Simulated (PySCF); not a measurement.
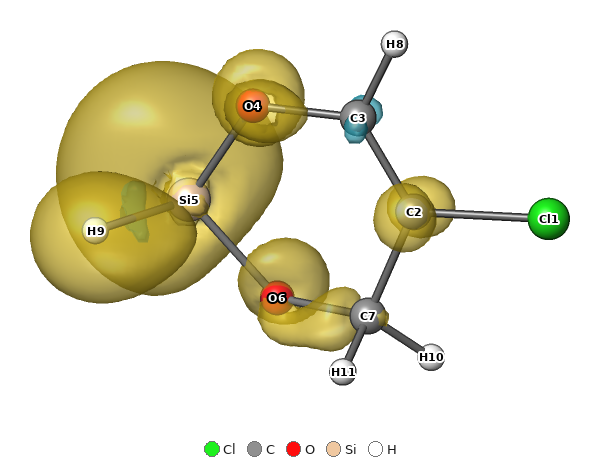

Figure. C$_{3}$H$_{4}$ClO$_{2}$Si (SMILES ClC1=CO[SiH]OC1) (doublet). Isosurfaces of the spin density (α minus β) at +0.015 (yellow) and −0.015 e/Å³ (cyan), seen at a tilt.

Geometry: GFN2-xTB.

These are results of UKS B3LYP, pcH-1 on C Cl H O Si, non-relativistic, mean-field spin-orbit, GIAO in PySCF 2.14.0, density-fitted response routines, not measurements.

```xyz
11

Cl    0.4877   -2.5665    0.8541
C     0.3100   -0.9430    0.2924
C     1.3882   -0.1872    0.0902
O     1.3341    1.0824   -0.3453
Si   -0.0603    1.7432   -0.9386
O    -1.1927    0.5776   -0.8487
C    -1.1017   -0.5020    0.0527
H     2.3928   -0.5484    0.2627
H    -0.2994    2.8860   -0.0729
H    -1.6793   -1.3290   -0.3740
H    -1.5740   -0.2105    1.0014
```

Q: Where is the unpaired spin?

A: The unpaired spin (1 electron) lies mostly on Si5 (about 0.7) and H9 (about 0.1), in electrons by Hirshfeld's partition.

The PySCF run behind this (11 atoms in its input) took 88 s of wall time on one thread of Arm Neoverse N1, with a peak memory of 0.92 GiB. The host was shared with other jobs.
